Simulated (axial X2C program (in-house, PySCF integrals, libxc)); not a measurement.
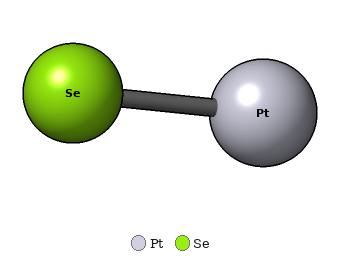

Fig. 1: The molecule at the reference distance of 2.177 Å.

## PtSe: relativistic diatomic calculation

System: PtSe. The reference is closed-shell PtSe; the roots are vertical excitation energies. The distance is the PBE0 minimum at charge 0.
Method: EOM-EE-CCSD, two-component X2C with atomic mean-field Coulomb and Gaunt terms, Pt dyall-acv3z, Se dyall-acv3z (cores contracted) (axial X2C program (in-house, PySCF integrals, libxc)).

**The input**
```
{"zs": [78, 34], "q": 0, "bas": ["dyall-acv3z", "dyall-acv3z"], "r0": 2.19, "eom": "ee", "thr": -2.0, "nmax": 88}
```

The line is the task of a batch: nuclear charges, charge, bases, a first guess of the distance and further settings. This report covers the levels named above. The log is that of the reference distance 2.177 Å.

Hardware: 1 thread of Arm Neoverse V2, 24 GiB of memory available, shared host.

Launched within a batch (the task file carries these settings):
```bash
python <driver script> task.json out
```

**Log**
```
two-component X2C + atomic mean field  HF
basis functions 305  fitting functions 1566  grid points 5800
iter        total energy     max residual
   1     -20836.771307034     7.00e+01
   2     -20838.908494272     7.20e+00
   3     -20839.150599127     3.25e+00
   4     -20839.164854446     7.09e-01
   5     -20839.166175139     5.45e-01
   6     -20839.167886469     1.40e-02
   7     -20839.167982434     1.66e-02
   8     -20839.168051099     2.24e-02
   9     -20839.168079265     3.15e-02
  10     -20839.168095146     9.34e-03
  11     -20839.168099766     1.94e-03
  12     -20839.168100820     3.96e-03
  13     -20839.168101210     2.00e-03
  14     -20839.168101352     1.72e-04
  15     -20839.168101398     4.43e-04
  16     -20839.168101410     1.53e-04
  17     -20839.168101412     2.99e-05
  18     -20839.168101413     5.64e-05
  19     -20839.168101413     1.59e-05
  20     -20839.168101413     7.82e-06
  21     -20839.168101413     7.12e-06
  22     -20839.168101413     1.00e-06
converged
one-electron -29900.44378200  Coulomb 8877.05211082  exact exchange -442.62866062  xc functional 0.00000000  nuclear repulsion 644.63847651  atomic mean-field constant -17.78624612
correlated 16  virtual 356  natural virtual 88  E(MP2) -0.556142228  MP2 remainder -0.106263966
iter   CCSD correlation   residual
   1     -0.401385716   2.61e-01
   2     -0.422642319   1.28e-01
   3     -0.428624926   4.97e-02
   4     -0.429309410   2.57e-02
   5     -0.429778375   1.53e-02
   6     -0.429927185   7.12e-03
   7     -0.429917032   3.49e-03
   8     -0.429941581   1.60e-03
   9     -0.429949334   9.06e-04
  10     -0.429944201   5.70e-04
  11     -0.429941124   3.28e-04
  12     -0.429938960   1.86e-04
  13     -0.429937976   1.15e-04
  14     -0.429938891   7.73e-05
  15     -0.429938678   4.65e-05
  16     -0.429938930   2.76e-05
  17     -0.429938764   1.43e-05
  18     -0.429938725   8.35e-06
  19     -0.429938624   5.16e-06
  20     -0.429938616   3.16e-06
(T) -0.021142244180255877  T1 0.0564  D1 0.1430  max T2 0.129
EOM-EE-CCSD roots
2*Omega      energy/Eh   energy/eV  one-particle weight
    0       0.05845701      1.5907      0.940
    0       0.06925673      1.8846      0.920
    0       0.07190002      1.9565      0.937
    0       0.08400377      2.2859      0.907
    0       0.09847339      2.6796      0.923
    2       0.00006267      0.0017      0.942
    2       0.04150954      1.1295      0.906
    2       0.04855251      1.3212      0.925
    2       0.07790377      2.1199      0.929
    4       0.01937018      0.5271      0.930
    4       0.04538610      1.2350      0.931
    4       0.09704787      2.6408      0.930
    6       0.06247252      1.7000      0.945
```

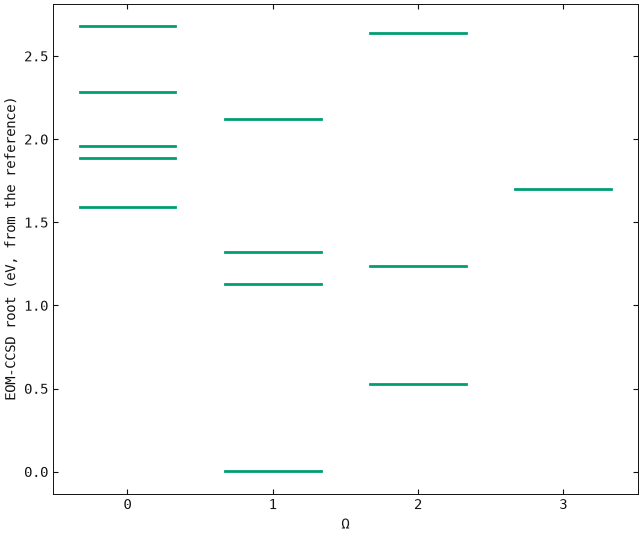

Fig. 2: EOM-CCSD roots by Ω at 2.18 Å. The lowest has Ω = 1 and lies at 0.002 eV, with one-particle weight 0.94.

**Results in brief**

```tsv
quantity	value
outcome	converged
HF energy of the reference PtSe	−20839.16810 hartree
MP2 energy of the reference PtSe	−20839.72424 hartree
CCSD energy of the reference PtSe (with the MP2 share of the virtual spinors left out of the coupled-cluster step)	−20839.70430 hartree
CCSD(T) energy of the reference PtSe	−20839.72545 hartree
T1 diagnostic (spinor form; for a closed shell √2 times the usual value)	0.056
wall time	68 s
peak memory	1 GiB
```
